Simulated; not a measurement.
# Run report: RuPt₃Se₈, single-point calculation (part 1 of 2)

System: RuPt₃Se₈ (slab, 12 atoms in the cell).
Method: DFT PBE+D3(BJ), scalar-relativistic, plane waves, PAW, spin-polarised.

It belongs to a series of runs on one base structure; here: Ru in place of Pt. Figures and captions count atoms from 1; the log counts them from 0 in places.

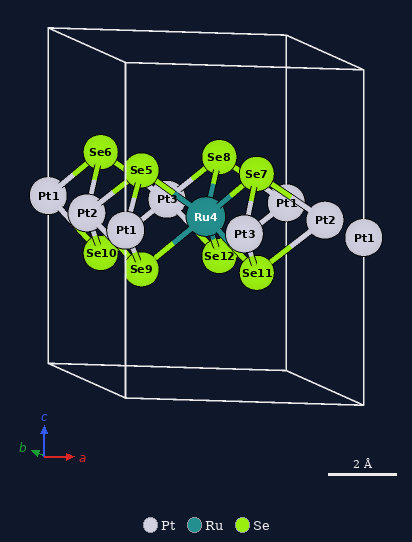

Fig. 1: The structure (ball-and-stick view of the cell of the calculation, with the vacuum cut short, seen slightly off an axis; atoms are numbered from 1 in the order of the input). An atom can appear more than once, as a periodic image.

The input
```yaml
crystal:
  lattice:
    - [7.1667164405, 0.0, 0.0]
    - [-3.5833582202, 6.2065584992, 0.0]
    - [0.0, 0.0, 20.9833668607]
  atoms:
    - { symbol: Pt, position: [0.0004014623, -0.0004014623, 0.4999999982] }
    - { symbol: Pt, position: [0.0004014623, 0.5008029245, 0.4999999982] }
    - { symbol: Pt, position: [0.4991970755, -0.0004014623, 0.4999999982] }
    - { symbol: Ru, position: [0.5, 0.5, 0.5000000294], spin: -0.32 }
    - { symbol: Se, position: [0.1773104857, 0.3386552429, 0.5703589798] }
    - { symbol: Se, position: [0.1666666667, 0.8333333333, 0.5717748952] }
    - { symbol: Se, position: [0.6613447571, 0.3386552428, 0.5703589798] }
    - { symbol: Se, position: [0.6613447572, 0.8226895143, 0.5703589798] }
    - { symbol: Se, position: [0.1773106043, 0.3386553022, 0.4296410173] }
    - { symbol: Se, position: [0.1666666667, 0.8333333333, 0.4282250934] }
    - { symbol: Se, position: [0.6613446979, 0.3386553021, 0.4296410173] }
    - { symbol: Se, position: [0.6613446979, 0.8226893957, 0.4296410173] }
basis:
  ecutwfc: 420.0
  fft_grid_basis: typed
kpoints:
  mp_grid: { grid: [12, 12, 1] }
hamiltonian:
  xc: pbe
  dispersion: d3bj
  pseudopotentials: { kind: paw }
scf:
  occupations: { method: gaussian, width: 0.05 }
output:
  forces: true
  eigenvalues: true
  populations: true
  band_densities:
    - { e_range: [-2.0, -1.0] }
    - { e_range: [-1.0, -0.5] }
    - { e_range: [-0.5, -0.25] }
    - { e_range: [-0.25, 0.0] }
    - { e_range: [0.0, 0.25] }
    - { e_range: [0.25, 0.5] }
    - { e_range: [0.5, 1.0] }
    - { e_range: [1.0, 1.5] }
  band_residual_tolerance: 1.0e-05
  write_potential: true
  elf: true
  write_density: true
  volumetric_format: npy
efield:
  axis: 3
  dipole_correction: true
  ramp_width: 0.04
magnetization:
  spin_polarized: true
checkpoint:
  read: start.run
  write: ck
  compress: false
  write_wavefunctions: false
  write_every: 100000
```

Launch command:
```bash
dft run input.yaml --threads 4 --pin off --max-ram 8847MiB --backend cpu --events-out ev --progress --plain --runs-dir out
```

The program's output
```
Warning: checkpoint.read: spin seed differs: saved 84fc89c50e9d…, current 0d6f152ff3b8…; the loaded state replaces the seed-built initial guess (but the starting_ns of a DFT+U solve that opens without the state's occupation matrices), so the run may converge into the producing seed's basin, or, where the symmetry group that follows from this deck's starting moments and starting_ns does not hold the saved magnetisation, lose that magnetisation at its first build. Where atoms have moved since the state was saved, this difference can also decide whether moments are moved with them. A self-consistent run of this deck without the state starts from its starting moments and, under a DFT+U term, its starting_ns
Engine: dft, x86_64-unknown-linux-gnu
Pseudopotentials: kind: paw
Pseudopotential: Pt, paw, valence charge 18, recommended cutoff 420 eV (normal), Pt.paw
Pseudopotential: Ru, paw, valence charge 16, recommended cutoff 420 eV (normal), Ru.paw
Pseudopotential: Se, paw, valence charge 16, recommended cutoff 420 eV (normal), Se.paw
Functional definition: PBE
  parameter kappa = 0.804
  parameter beta = 0.06672455060314922
  exchange = pbe_x(kappa = kappa, mu = beta*pi^2/3)
  correlation = pbe_c(beta = beta)
Crystal: 12 atoms, lattice volume = 933.354 Å³
Basis set: ecut = 420 eV, 18137 PW (Γ), exchange–correlation on 96×96×288 points (8 copies of the dense FFT grid, shifted against one another)
Bands: 119, of which v1, the nominal top of the filled ones, is band 99 counted from 1 (98 counted from 0)
Symmetry: 6 space group operations
k-points: 19 of 144 (time reversal used)
Non-local potential: Pt, projectors of the file, l = 0: 3, l = 1: 2, l = 2: 2, l = 3: 1
Non-local potential: Ru, projectors of the file, l = 0: 3, l = 1: 2, l = 2: 2, l = 3: 1
Non-local potential: Se, projectors of the file, l = 0: 2, l = 1: 2, l = 2: 3, l = 3: 1
PAW form: soft (Blöchl's): semilocal exchange-correlation on the pseudo side does not see the compensation charge
PAW one-centre angular grid: Pt, 590 points (default); XC on 64 Gauss nodes
PAW one-centre angular grid: Ru, 590 points (default); XC on 64 Gauss nodes
PAW one-centre angular grid: Se, 590 points (default); XC on 64 Gauss nodes
Initial density: read from a saved state, or passed on in memory by an earlier SCF of this step, an earlier step, the calling program or the single point that the run made first
Stability of the state it starts from, as read at its close in the collinear treatment: not read, because the mixer in use, unlike msr1, does not test its closes by its own steps (another_mixer); its run was given moments
Starting moments: Σ|m| = 0.32 μB on 1 of 12 sites; this step starts from the density that it was given
Initial wavefunctions: pseudopotential atomic-orbital guess
Functional: x = pbe(κ = 0.804, μ = 0.2195149727645171), c = pbe(β = 0.06672455060314922)
iter 1 solved again at ethr=4.02e-6 eV; its pass at ethr=3.10e-3 eV (dr2=7.97e-3 eV) is discarded
SCF iter   1: F=—  HF=-87203.607906 eV  |F-HF|=—  |Δ(HF+E_count)|=         —  Δρ=5.07e-4 (↑2.24e-4 ↓5.07e-4)  dr2=8.47e-3  dr2_m=4.57e-4  M=-0.419 μB ∫|m|=0.490 μB  β_m=1.20  ethr=4.02e-6  p=0.000 e·Å  D=5.44e-8 V/Å  ΔV_dip=-0.00 eV  dr2_dipole=9.71e-13  V_vac-E_F(+/−)=4.70/4.70 eV  ⟨swp⟩=5.4  Hψ=30651  notcnv=0  defer=2
efield: sawtooth ramp at fractional position 0.9800 (handed on by an earlier solve), width 0.0400; the density the first Hamiltonian is built on has a dipole p = 0.000 e·Å; the dipole correction subtracts the counter field D = 5.44e-8 V/Å, which shifts the + side's vacuum level by -0.00 eV against the − side's; the planar-averaged density in the ramp window peaks in size at 1.2e-5 e/Å³
preconditioner: auto → LDOS  [metal: Δε(μ)=0.005 eV  Ē_g=8.665 eV  σ=0.050 eV  W_gap=0.06  n_scr=152 (ndim 8)  ℏωp=11.3 eV  f_vac=0.697  D(μ)=8.64/eV (n_scr^D=38)]
spin=Collinear: LDOS preconditioning applied to the charge; magnetization (m = ρ↑ − ρ↓) channel mixes plain (no charge-response kernel on spin).
SCF iter   2: F=—  HF=-87203.607657 eV  |F-HF|=—  |Δ(HF+E_count)|=   2.49e-4  Δρ=3.05e-4 (↑1.69e-4 ↓3.05e-4)  dr2=4.42e-3  dr2_m=7.55e-5  M=-0.389 μB ∫|m|=0.459 μB  β_m=0.45  ethr=4.02e-6  p=0.000 e·Å  D=4.33e-8 V/Å  ΔV_dip=-0.00 eV  dr2_dipole=3.96e-14  V_vac-E_F(+/−)=4.71/4.71 eV  ⟨swp⟩=2.0  Hψ=4865  notcnv=0  defer=41
density mixer auto → msr1: a metal under ldos (density of states about μ 1.16 of a free-electron gas's, 152 screened modes)
SCF iter   3: F=—  HF=-87203.607268 eV  |F-HF|=—  |Δ(HF+E_count)|=   3.89e-4  Δρ=9.90e-5 (↑9.90e-5 ↓9.90e-5)  dr2=1.11e-4  dr2_m=7.06e-5  M=-0.340 μB ∫|m|=0.406 μB  β_m=0.70  ethr=2.23e-6  p=0.000 e·Å  D=6.80e-8 V/Å  ΔV_dip=-0.00 eV  dr2_dipole=4.56e-14  V_vac-E_F(+/−)=4.71/4.71 eV  ⟨swp⟩=1.9  Hψ=4879  notcnv=0  defer=43
SCF iter   4: F=—  HF=-87203.607760 eV  |F-HF|=—  |Δ(HF+E_count)|=   4.92e-4  Δρ=6.96e-5 (↑6.96e-5 ↓6.32e-5)  dr2=3.66e-6  dr2_m=3.74e-5  M=-0.336 μB ∫|m|=0.395 μB  β_m=0.85  ethr=5.61e-8  p=0.000 e·Å  D=6.28e-8 V/Å  ΔV_dip=-0.00 eV  dr2_dipole=9.95e-19  V_vac-E_F(+/−)=4.71/4.71 eV  ⟨swp⟩=2.3  Hψ=8711  notcnv=0  defer=43
SCF iter   5: F=—  HF=-87203.608311 eV  |F-HF|=—  |Δ(HF+E_count)|=   5.51e-4  Δρ=7.71e-5 (↑7.71e-5 ↓2.51e-5)  dr2=5.84e-5  dr2_m=2.03e-5  M=-0.322 μB ∫|m|=0.374 μB  β_m=0.85  ethr=1.85e-9  p=0.000 e·Å  D=8.52e-8 V/Å  ΔV_dip=-0.00 eV  dr2_dipole=4.43e-14  V_vac-E_F(+/−)=4.72/4.72 eV  ⟨swp⟩=3.7  Hψ=12409  notcnv=0  defer=49
SCF iter   6: F=—  HF=-87203.608334 eV  |F-HF|=—  |Δ(HF+E_count)|=   2.32e-5  Δρ=5.97e-5 (↑5.97e-5 ↓2.03e-5)  dr2=4.42e-5  dr2_m=1.28e-5  M=-0.312 μB ∫|m|=0.361 μB  β_m=0.85  ethr=1.85e-9  p=0.000 e·Å  D=8.29e-8 V/Å  ΔV_dip=-0.00 eV  dr2_dipole=1.11e-13  V_vac-E_F(+/−)=4.72/4.72 eV  ⟨swp⟩=3.0  Hψ=9213  notcnv=0  defer=49
SCF iter   7: F=—  HF=-87203.608355 eV  |F-HF|=—  |Δ(HF+E_count)|=   2.16e-5  Δρ=4.26e-5 (↑4.26e-5 ↓1.90e-5)  dr2=1.59e-5  dr2_m=7.43e-6  M=-0.299 μB ∫|m|=0.345 μB  β_m=0.46  ethr=1.85e-9  p=0.000 e·Å  D=8.32e-8 V/Å  ΔV_dip=-0.00 eV  dr2_dipole=1.90e-13  V_vac-E_F(+/−)=4.72/4.72 eV  ⟨swp⟩=3.0  Hψ=9955  notcnv=0  defer=49
SCF iter   8: F=—  HF=-87203.608367 eV  |F-HF|=—  |Δ(HF+E_count)|=   1.18e-5  Δρ=2.90e-5 (↑2.90e-5 ↓1.31e-5)  dr2=6.52e-6  dr2_m=3.58e-6  M=-0.283 μB ∫|m|=0.326 μB  β_m=0.40  ethr=1.85e-9  p=0.000 e·Å  D=7.11e-8 V/Å  ΔV_dip=-0.00 eV  dr2_dipole=1.14e-15  V_vac-E_F(+/−)=4.72/4.72 eV  ⟨swp⟩=3.0  Hψ=11737  notcnv=0  defer=49
SCF iter   9: F=—  HF=-87203.608377 eV  |F-HF|=—  |Δ(HF+E_count)|=   9.99e-6  Δρ=1.92e-5 (↑1.92e-5 ↓9.12e-6)  dr2=3.07e-6  dr2_m=1.56e-6  M=-0.264 μB ∫|m|=0.304 μB  β_m=0.71  ethr=1.85e-9  p=0.000 e·Å  D=5.90e-8 V/Å  ΔV_dip=-0.00 eV  dr2_dipole=2.99e-14  V_vac-E_F(+/−)=4.72/4.72 eV  ⟨swp⟩=3.0  Hψ=11756  notcnv=0  defer=49
SCF iter  10: F=—  HF=-87203.608404 eV  |F-HF|=—  |Δ(HF+E_count)|=   2.69e-5  Δρ=5.13e-6 (↑5.13e-6 ↓4.63e-6)  dr2=2.25e-7  dr2_m=1.76e-7  M=-0.233 μB ∫|m|=0.267 μB  β_m=0.83  ethr=1.55e-9  p=0.000 e·Å  D=5.23e-8 V/Å  ΔV_dip=-0.00 eV  dr2_dipole=1.82e-14  V_vac-E_F(+/−)=4.72/4.72 eV  ⟨swp⟩=3.3  Hψ=11769  notcnv=0  defer=49
SCF iter  11: F=—  HF=-87203.608411 eV  |F-HF|=—  |Δ(HF+E_count)|=   6.74e-6  Δρ=2.12e-6 (↑8.87e-7 ↓2.12e-6)  dr2=8.16e-8  dr2_m=1.35e-8  M=-0.217 μB ∫|m|=0.249 μB  β_m=0.88  ethr=5.05e-11  p=0.000 e·Å  D=5.48e-8 V/Å  ΔV_dip=-0.00 eV  dr2_dipole=6.97e-14  V_vac-E_F(+/−)=4.72/4.72 eV  ⟨swp⟩=28.2  Hψ=49077  notcnv=0
SCF iter  12: F=—  HF=-87203.608411 eV  |F-HF|=—  |Δ(HF+E_count)|=   2.71e-7  Δρ=6.54e-7 (↑6.49e-7 ↓6.54e-7)  dr2=1.95e-8  dr2_m=8.25e-10  M=-0.210 μB ∫|m|=0.242 μB  β_m=0.81  ethr=4.12e-11  p=0.000 e·Å  D=5.93e-8 V/Å  ΔV_dip=-0.00 eV  dr2_dipole=2.35e-15  V_vac-E_F(+/−)=4.72/4.72 eV  ⟨swp⟩=21.4  Hψ=42952  notcnv=0
SCF iter  13: F=—  HF=-87203.608411 eV  |F-HF|=—  |Δ(HF+E_count)|=   1.50e-7  Δρ=1.99e-7 (↑1.99e-7 ↓1.92e-7)  dr2=1.19e-9  dr2_m=2.25e-10  M=-0.210 μB ∫|m|=0.241 μB  β_m=0.78  ethr=9.85e-12  p=0.000 e·Å  D=6.52e-8 V/Å  ΔV_dip=-0.00 eV  dr2_dipole=4.60e-15  V_vac-E_F(+/−)=4.72/4.72 eV  ⟨swp⟩=21.4  Hψ=34132  notcnv=0
SCF iter  14: F=-87203.608411 eV  HF=-87203.608411 eV  |F-HF|=2.40e-9  |Δ(HF+E_count)|=   4.38e-8  Δρ=6.83e-8 (↑6.83e-8 ↓5.73e-8)  dr2=8.47e-11  dr2_m=2.46e-11  M=-0.210 μB ∫|m|=0.241 μB  ethr=1.00e-12  p=0.000 e·Å  D=6.35e-8 V/Å  ΔV_dip=-0.00 eV  dr2_dipole=4.29e-17  V_vac-E_F(+/−)=4.72/4.72 eV  ⟨swp⟩=20.5  Hψ=31725  notcnv=0
SCF 1 converged in 14 iterations: F = -87203.608411 eV  dr2 = 8.47e-11
  greatest PAW one-centre occupation: 1.000 electrons in one spin orbital (limit 2), on the Pt atom at site 0 (counted from 0), in its partial waves of l = 0
```

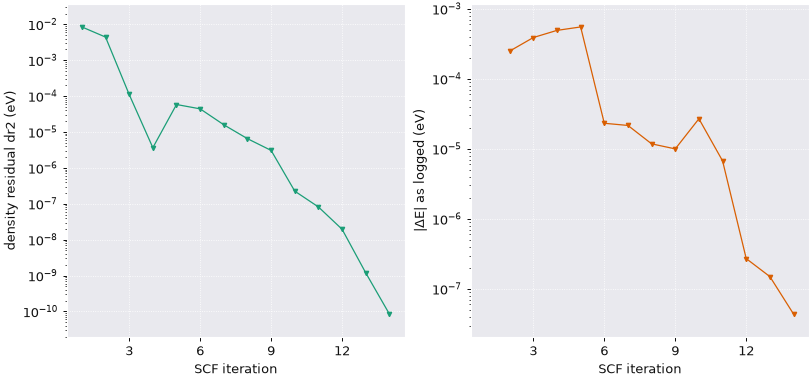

Fig. 2: Convergence of the self-consistent field: density residual dr2 and size of the energy change against the SCF iteration. The residual comes down, with one marked jump up, by a factor of about 15, at step 5.

```
solved again in the potential of the output density, not every published eigenvalue holds within its bar: in spin ↑, 23 eigenvalues moved, the lowest at band 114; the one that moved furthest (k=18, band 118), published at 6.130 eV, moved by -0.0020 eV, against a bar of 0.0010 eV; in spin ↓, 23 eigenvalues moved, the lowest at band 114; the one that moved furthest (k=18, band 118), published at 6.128 eV, moved by -0.0020 eV, against a bar of 0.0010 eV (bands and k-points counted from 0; bands.shift_under_output_density.table_levels in the report). At each k-point, in each spin channel, the i-th published eigenvalue, in ascending order, is compared with the i-th on the output side: "moved" is said of an eigenvalue by its index, where the two differ by more than its bar. The level there was still moving when the self-consistency loop ended, or the two rows pair different levels: a move about equal to the distance to the next published one (band + 1 or band - 1 at that k-point) is a sign that the rows do. An eigenvalue that was not read stands at or over a band that did not come within the tolerance in that solve, or its shift or its bar came out as no number: whether it is settled is not known. No published value changes. The table publishes no pair of band edges (a metal's, for one, or one whose gap the smearing's tails bridge, one under two Fermi levels, one with no empty band)
WARN: The output density's exchange-correlation potential varies sharply where the density is thin. Do not read a vacuum level from v_tot or v_xc, or from such a field of the output density. On a cell that repeats whose density bears no net charge and no dipole along the vacuum's axis use v_es (v_loc + v_h of the components); under efield.dipole_correction with no amplitude use v_es + v_field, which holds any external_charges[].barrier, or the levels of the report's work_function block, which leave it out; under a non-zero efield.amplitude the vacuum is tilted and has no level; on a cell that repeats and bears such a dipole with no correction it is tilted too, and efield.dipole_correction with no amplitude gives each side of its ramp a level where efield: is served; in a cell that repeats whose density bears a net charge (total_charge, or a fill off its count) it is curved and has none; of a slab under crystal.periodic whose density bears no net charge use v_es, which has a level on each side, short of where the two are joined; of another it falls or rises all the way out and has none; of a slab beside external_charges read slab_vacuum_level instead, which it has where they leave it neutral. The grid or the basis barely resolves most such structure, and the values can differ between equally converged runs; as a rule a tighter scf.convergence.dr2_threshold does not remove it. Where the density itself ripples (under the LDA too) a higher basis.ecutwfc lessens it. The files hold the spikes' plane waves up to the density's cutoff. Files: v_tot_of_output_density and the like, and their columns of v_z.tsv (output.write_potential); v_xc_of_output_density and the like, and their columns of v_comp_z.tsv (output.write_potential_components). Measured: with its Gaussian average of σ = 0.25 Å subtracted twice, the exchange-correlation potential is over 0.1 eV at 595 of the grid points where the equally averaged density (valence and model cores) is under 1e-3 e/Å³, and 0.872 eV at the most among them, at an averaged density of 4.1e-10 e/Å³. The input density's (outcome.potential() and, of a run that writes arrays, v_tot and v_xc) is over 0.1 eV, so measured, at 12 points of its own thin density, 0.302 eV at the most. See output.write_potential in the manual, Limitations
SCF converged after 14 iterations
Magnetization: -0.2100 μB (98.8950 up, 99.1050 down)
Absolute magnetization: 0.2396 μB (∫|ρ↑−ρ↓|, with the PAW one-centre terms)
Spin contamination: 0.0176 ħ² per cell (⟨S²⟩ above its minimum at these occupations)
Per-site moments (μB) at R_I (Å): [(-0.0048030242448605705, 1.053921838141891), (-0.004803024244860686, 1.053921838141891), (-0.004803024244860556, 1.0539218381418909), (-0.1317165652059494, 1.0263572537992915), (-0.003909345583077483, 1.0263572537992915), (0.00404607651648489, 1.0539218381418909), (-0.003909345583077465, 1.0263572537992918), (-0.0039093455830772365, 1.0263572537992918), (-0.003909290781418506, 1.0263573263440973), (0.004046099365778865, 1.0539218779395059), (-0.0039092907814184405, 1.026357326344097), (-0.00390929078141817, 1.0263573263440973)]
Free energy (F): -87203.608411 eV
Harris-Foulkes:  -87203.608411 eV  (|F-HF|=2.40e-9)
Internal energy: -87203.594536 eV  (E = F + TS)
E sigma→0 (E₀):  -87203.601474 eV
Entropy (-TS):   -0.013875 eV (-1.156 meV/atom)
Fermi energy:    -0.102195 eV
Dipole field:    D = 0.000000 V/Å  (p = 0.000000 e·Å, saw-weighted, corrected)
Work function:   Φ+ = 4.7155 eV   Φ− = 4.7155 eV
Levels:          The Fermi level and band energies are counted from a zero that moves with the ramp; work functions are not
```

The run behind this (12 atoms in its input) needed 7 min of wall time on 4 threads of AMD EPYC 7R43 (Zen 3), with a peak memory of 4.3 GiB. The host was shared, and the program was a development build.
